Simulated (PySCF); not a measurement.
C$_{4}$H$_{7}$F, SMILES `FCC1CC1`.

Computed with PySCF, PBE/def2-SVPD, geometry: GFN2-xTB. No frequency check shows the geometry to be a minimum.

Input

```python
import numpy as np
from pyscf import gto, scf, dft
from pyscf.scf import atom_ks, atom_hf
from scipy.linalg import block_diag

def solve(mol, dm0=None, hcore=None):
    mf = (dft.UKS if mol.spin else dft.RKS)(mol, xc='pbe')
    mf.grids.level = 3
    mf = mf.density_fit(auxbasis='def2-universal-jkfit')
    mf.conv_tol, mf.max_cycle = 1e-8, 80
    if hcore is not None:
        mf.get_hcore = lambda *args: hcore
    mf.kernel(dm0)
    if not mf.converged:
        mf = mf.newton().run(mf.mo_coeff, mf.mo_occ, max_cycle=30)
    assert mf.converged, 'SCF not converged'
    return mf

mol = gto.M(atom='''
F     -1.98438    -0.35336     0.05300
C     -0.96131     0.53227    -0.20808
C      0.30287     0.10100     0.48377
C      1.62216     0.56278    -0.05806
C      1.22253    -0.87328    -0.19094
H     -0.83699     0.55371    -1.29564
H     -1.30485     1.51016     0.14941
H      0.19685     0.02569     1.55873
H      2.39973     0.82021     0.64408
H      1.61727     1.17941    -0.94410
H      0.94528    -1.23750    -1.16829
H      1.72459    -1.60799     0.41875
''', basis='def2-svpd', charge=0, spin=0, verbose=4)
mf = solve(mol)
out = dict(e0=mf.e_tot, dm0=mf.make_rdm1(), c=mf.mo_coeff, occ=mf.mo_occ, eps=mf.mo_energy)
for name, dq, spin in [('cation', 1, 1), ('anion', -1, 1)]:
    ion = mol.copy().set(charge=mol.charge + dq, spin=spin).build()
    mi = solve(ion)
    if spin and dq > 0 and mol.nao < 130:
        c, _, stable, _ = mi.stability(return_status=True)
        if not stable:
            mi = solve(ion, mi.make_rdm1(c, mi.mo_occ))
    print(name, 'vertical energy change / eV', (mi.e_tot - mf.e_tot) * 27.211386)
    out.update({'e_' + name: mi.e_tot, 'dm_' + name: mi.make_rdm1(), 's2_' + name: mi.spin_square()[0], 'eps_' + name: mi.mo_energy, 'occ_' + name: mi.mo_occ})
# spherically averaged free atoms, for the promolecule
atm = atom_ks.get_atm_nrks(mol, xc='pbe')
pro = block_diag(*[(atm[a[0]][2] * atm[a[0]][3]) @ atm[a[0]][2].T for a in mol._atom])
np.savez('result.npz', pro=pro, **out)
```

Command:

```sh
OMP_NUM_THREADS=1 python input.py
```

The run took 110 s on 1 thread of Arm Neoverse V2 (shared host), peak memory 0.63 GiB.

Partitions, critical points and surface values were worked out afterwards from this run's density.

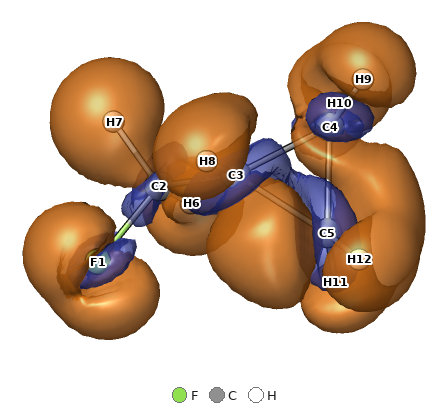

Fukui function f⁻ = ρ(N) − ρ(N−1) at fixed geometry, surfaces at ±0.015 e/Å³ (orange positive, blue negative).

Q: Which atoms respond most to the removal of an electron?

A: f⁻ (Hirshfeld-condensed) is largest on C5 (0.15), F1 (0.14) and H7 (0.10); the vertical ionisation energy is 10.36 eV (the stability of the cation's solution wasn't checked). Condensed values hint at sites of electrophilic attack but needn't mark the atom that reacts. Shares this close don't rank the sites. Orbital relaxation makes it negative in places (0.17 e in all).

```tsv
atom	f⁻	charge
F1	+0.14	−0.14
C2	+0.07	+0.03
C3	+0.09	−0.04
C4	+0.08	−0.07
C5	+0.15	−0.07
H6	+0.07	+0.04
H7	+0.10	+0.04
H8	+0.06	+0.04
H9	+0.06	+0.04
H10	+0.06	+0.04
H11	+0.06	+0.04
H12	+0.07	+0.04
```
